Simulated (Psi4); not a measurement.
# C3H7I (1-iodopropane) at M06-2X/def2-SVP (core potential)

What is the energy change on altering one bond length of C3H7I (1-iodopropane) at M06-2X/def2-SVP (core potential)? 

The results are computed with Psi4 1.11.

1 further run of the same task is left out (set aside as unsound or not needed).

## Step 1: Starting point

The species is C3H7I (11 atoms), meant as a singlet with charge 0. SMILES: `CCCI`. The shape is that of a PBE0-D4/def2-TZVP optimisation. This is one conformer, not always the lowest.

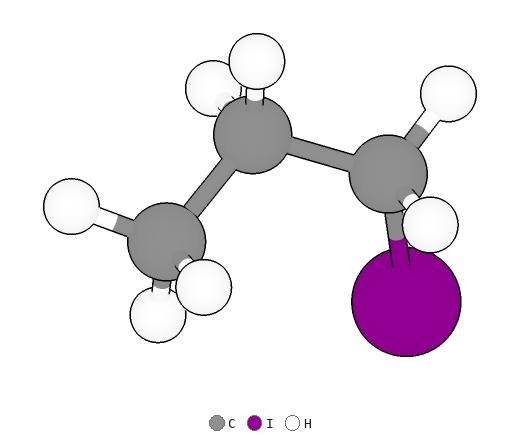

The structure, seen from a chosen angle (carbon grey, iodine purple, hydrogen white).

## Step 2: The energy at M06-2X/def2-SVP (core potential)

File c3h7i_ase.py:

```python
import numpy as np
from ase.calculators.psi4 import Psi4
from ase import Atoms

a = Atoms(['C', 'C', 'C', 'I', 'H', 'H', 'H', 'H', 'H', 'H', 'H'], positions=[
    [-0.125200, 1.299500, -0.133500],
    [0.263600, -0.096100, -0.582400],
    [0.133400, -1.155500, 0.486200],
    [-1.903200, -1.498100, 1.094200],
    [0.037200, 2.024800, -0.933000],
    [-1.178800, 1.342200, 0.150800],
    [0.467000, 1.614400, 0.730200],
    [-0.318100, -0.389200, -1.461100],
    [1.316300, -0.099900, -0.895100],
    [0.654300, -0.885400, 1.403800],
    [0.478900, -2.129600, 0.148100],
])
calc = Psi4(atoms=a, method='m06-2x', basis='def2-SVP', memory='1600MB', num_threads=1, charge=0, multiplicity=1, label='psi4-calc')
calc.psi4.set_options({'puream': True, 'e_convergence': 1e-09, 'd_convergence': 1e-08, 'scf_type': 'pk', 'dft_radial_points': 99, 'dft_spherical_points': 590})
a.calc = calc

print(f'energy: {a.get_potential_energy():.6f} eV')
```

Command:

```bash
python c3h7i_ase.py
```

psi4-calc.dat:

```text
[...]
    !!!  WARNING: ECP capability is in beta. Please check occupations closely.  !!!
[...]
  Running in c1 symmetry.
[...]
  Nuclear repulsion =  189.033418188228637
[...]
  Multiplicity = 1
[...]
  Nalpha       = 25
  Nbeta        = 25
[...]
    Number of basis functions: 103
[...]
   @RKS iter   1:  -415.71762913878905   -2.98331e+00   6.83271e-03 DIIS/ADIIS
[...]
   @RKS iter  12:  -416.00071860121608   -1.08002e-12   2.61897e-09 DIIS
[...]
    Orbital Energies [Eh]
    ---------------------
    Doubly Occupied:
       1A    -10.602377     2A    -10.564960     3A    -10.547065
       4A     -7.086959     5A     -5.082671     6A     -5.069608
       7A     -5.069398     8A     -2.051061     9A     -2.046428
      10A     -2.046240    11A     -2.035487    12A     -2.035482
      13A     -0.902232    14A     -0.806321    15A     -0.738657
      16A     -0.662173    17A     -0.542341    18A     -0.532167
      19A     -0.489376    20A     -0.438402    21A     -0.425999
      22A     -0.415703    23A     -0.376198    24A     -0.304615
      25A     -0.302473
[...]
  @RKS Final Energy:  -416.00071860121608
   => Energetics <=
    Nuclear Repulsion Energy =            189.0334181882286373
    One-Electron Energy =               -1051.6655217067179819
    Two-Electron Energy =                 466.4275942364606067
    DFT Exchange-Correlation Energy =     -19.7962093191873763
    Empirical Dispersion Energy =           0.0000000000000000
    VV10 Nonlocal Energy =                  0.0000000000000000
    Total Energy =                       -416.0007186012160787
[...]
 Multipole Moments:
 ------------------------------------------------------------------------------------
     Multipole            Electronic (a.u.)      Nuclear  (a.u.)        Total (a.u.)
 ------------------------------------------------------------------------------------
 L = 1.  Multiply by 2.5417464519 to convert [e a0] to [Debye]
 Dipole X            :        -46.8559555           47.5640787            0.7081233
 Dipole Y            :        -36.8835787           37.1044949            0.2209162
 Dipole Z            :         27.4258885          -27.7135008           -0.2876123
 Magnitude           :                                                    0.7955899
[...]
```

Standard output:

```text
energy: -11319.956140 eV
```

It took 44 s on 1 thread of Intel Xeon 6975P-C (Granite Rapids), shared host; peak memory 0.75 GiB.

## Step 3: The distorted shape: energy and gradient at M06-2X/def2-SVP (core potential)

File c3h7i_ase.py:

```python
import numpy as np
from ase.calculators.psi4 import Psi4
from ase import Atoms

atoms = Atoms(['C', 'C', 'C', 'I', 'H', 'H', 'H', 'H', 'H', 'H', 'H'], positions=[
    [-0.228854, 1.591741, -0.032066],
    [0.159946, 0.196141, -0.480966],
    [0.029746, -0.863259, 0.587634],
    [-2.006854, -1.205859, 1.195634],
    [-0.066454, 2.317041, -0.831566],
    [-1.282454, 1.634441, 0.252234],
    [0.363346, 1.906641, 0.831634],
    [-0.421754, -0.096959, -1.359666],
    [1.212646, 0.192341, -0.793666],
    [0.550646, -0.593159, 1.505234],
    [0.478900, -2.129600, 0.148100],
])
calc = Psi4(atoms=atoms, method='m06-2x', basis='def2-SVP', memory='1600MB', num_threads=1, charge=0, multiplicity=1, label='c3h7i', reference='rks')
calc.psi4.set_options({'puream': True, 'e_convergence': 1e-09, 'd_convergence': 1e-08, 'scf_type': 'pk', 'dft_radial_points': 99, 'dft_spherical_points': 590})
atoms.calc = calc

forces = atoms.get_forces()
print(f'energy: {atoms.get_potential_energy():.6f} eV')
print('forces / eV A^-1')
print(np.round(forces, 5))
```

Command:

```bash
python c3h7i_ase.py
```

c3h7i.dat (excerpt; [...] marks lines left out):

```text
[...]
  Running in c1 symmetry.
[...]
  Nuclear repulsion =  187.662966640516117
[...]
  Multiplicity = 1
[...]
  Nalpha       = 25
  Nbeta        = 25
[...]
    Number of basis functions: 103
[...]
   @RKS iter   1:  -415.68114037327337   -3.07240e+00   6.76099e-03 ADIIS/DIIS
[...]
   @RKS iter  12:  -415.96375085329589   -2.67164e-12   3.73095e-09 DIIS
[...]
    Orbital Energies [Eh]
    ---------------------
    Doubly Occupied:
       1A    -10.626649     2A    -10.566911     3A    -10.549389
       4A     -7.088304     5A     -5.084124     6A     -5.070886
       7A     -5.070683     8A     -2.052486     9A     -2.047796
      10A     -2.047612    11A     -2.036722    12A     -2.036717
      13A     -0.898953    14A     -0.801733    15A     -0.735544
      16A     -0.654407    17A     -0.537441    18A     -0.512219
      19A     -0.486109    20A     -0.439358    21A     -0.420696
      22A     -0.406741    23A     -0.374054    24A     -0.305458
      25A     -0.299856
[...]
  @RKS Final Energy:  -415.96375085329589
   => Energetics <=
    Nuclear Repulsion Energy =            187.6629666405161174
    One-Electron Energy =               -1048.9319329613754235
    Two-Electron Energy =                 465.0603545490063198
    DFT Exchange-Correlation Energy =     -19.7551390814428558
    Empirical Dispersion Energy =           0.0000000000000000
    VV10 Nonlocal Energy =                  0.0000000000000000
    Total Energy =                       -415.9637508532958918
[...]
 Multipole Moments:
[...]
  -Total Gradient:
     Atom            X                  Y                   Z
    ------   -----------------  -----------------  -----------------
       1        0.000247427267     0.000910835141    -0.001535309937
       2       -0.002540134932     0.003763855213     0.002220781547
       3       -0.022255650240     0.077657066878     0.029062206591
       4        0.002934372882     0.000932987785    -0.000934892058
       5       -0.000914986334    -0.002636318729     0.003594244090
       6        0.004719182871    -0.000332928773    -0.001112466795
       7       -0.002581307945    -0.001374532419    -0.003742477631
       8        0.002391418510     0.001293562796     0.003547639567
       9       -0.003347852577     0.000029217371     0.000984232687
      10       -0.004912960173     0.003160369053    -0.003347696738
      11        0.026322888239    -0.083364088148    -0.028763766054
[...]
```

The script printed:

```text
energy: -11318.950197 eV
forces / eV A^-1
[[-1.27200e-02 -4.68400e-02  7.89500e-02]
 [ 1.30620e-01 -1.93550e-01 -1.14200e-01]
 [ 1.14443e+00 -3.99329e+00 -1.49444e+00]
 [-1.50890e-01 -4.79800e-02  4.80700e-02]
 [ 4.70500e-02  1.35560e-01 -1.84820e-01]
 [-2.42670e-01  1.71200e-02  5.72100e-02]
 [ 1.32740e-01  7.06800e-02  1.92450e-01]
 [-1.22970e-01 -6.65200e-02 -1.82430e-01]
 [ 1.72150e-01 -1.50000e-03 -5.06100e-02]
 [ 2.52630e-01 -1.62510e-01  1.72150e-01]
 [-1.35358e+00  4.28675e+00  1.47909e+00]]
```

It took 49 s on 1 thread of Intel Xeon 6975P-C (Granite Rapids), shared host; peak memory 0.77 GiB.

## Step 4: Results

At M06-2X/def2-SVP (core potential):

```
                                                          quantity          value
                                         first shape: total energy  -416.00072 Eh
                                        first shape: dipole moment         2.02 D
                                          first shape: HOMO energy       -8.23 eV
                                          first shape: LUMO energy        0.39 eV
                                        first shape: HOMO–LUMO gap        8.62 eV
                                     distorted shape: total energy  -415.96375 Eh
                                    distorted shape: dipole moment         1.94 D
                                      distorted shape: HOMO energy       -8.16 eV
                                      distorted shape: LUMO energy        0.28 eV
                                    distorted shape: HOMO–LUMO gap        8.44 eV
                         distorted shape: largest force on an atom     4.732 eV/Å
energy change with the C3–H11 bond stretched from 1.087 to 1.414 Å       1.006 eV
```

What this shows: With the C3–H11 bond stretched from 1.087 to 1.414 Å the energy rises by 1.01 eV (23 kcal/mol). The first shape isn't relaxed at this level, so the change isn't measured from a minimum.
